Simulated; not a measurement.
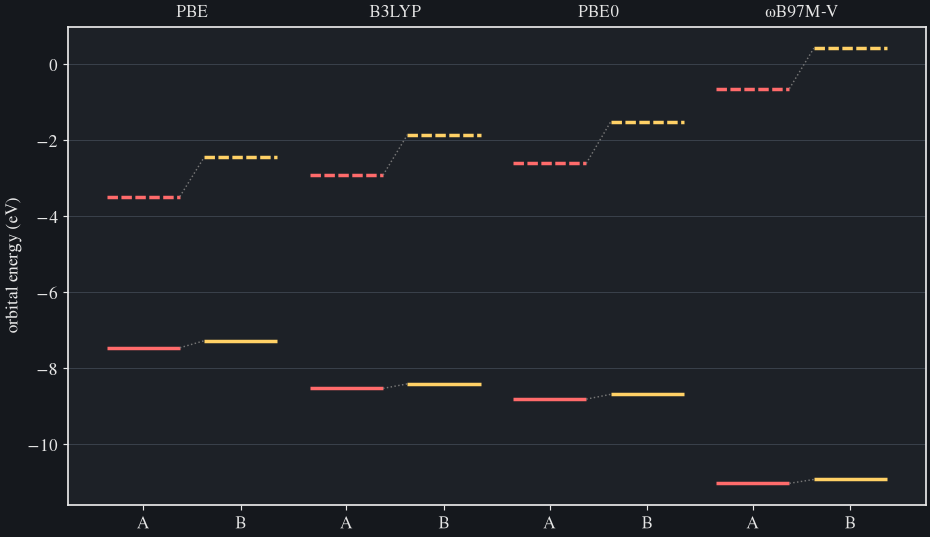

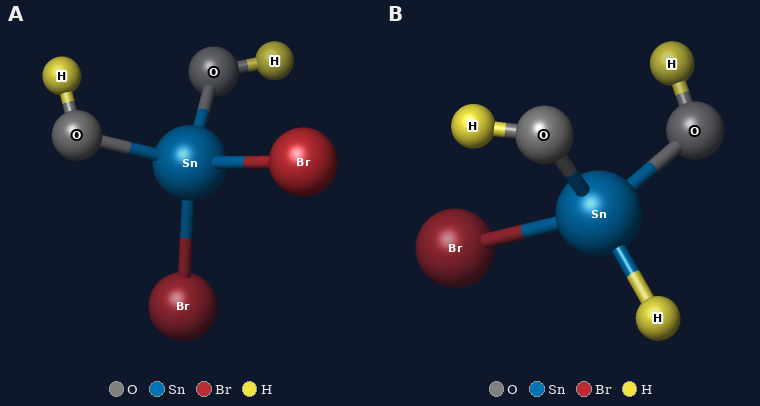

One change: A, SnH₂O₂Br₂ (SMILES [OH][Sn]([OH])([Br])[Br]), becomes B, SnH₃O₂Br (SMILES [OH][SnH]([OH])[Br]). Br on Sn is replaced by H. HOMO (solid) and LUMO (dashed) computed in def2-TZVPP at PBE0-D4/def2-TZVP geometries, both minima by their frequencies, gas phase. Empty levels above zero depend strongly on the basis.

**What does the change do to HOMO and LUMO?**

PBE: the HOMO rises by 0.18 eV, the LUMO rises by 1.04 eV, and the separation goes from 3.98 to 4.83 eV. B3LYP: the HOMO rises by 0.12 eV, the LUMO rises by 1.06 eV, and the separation goes from 5.61 to 6.56 eV. PBE0: the HOMO rises by 0.13 eV, the LUMO rises by 1.09 eV, and the separation goes from 6.20 to 7.17 eV. ωB97M-V: the HOMO rises by 0.10 eV, the LUMO rises by 1.06 eV, and the separation goes from 10.39 to 11.35 eV.

**Do the functionals agree on the effect?**

They agree on the direction for both levels; the HOMO shift lies between 0.10 and 0.18 eV and the LUMO shift between 1.04 and 1.09 eV, while the separations themselves differ by up to 6.5 eV between functionals.

Note: core potentials past krypton; spin-orbit coupling is left out, and with Sn it can shift these values.
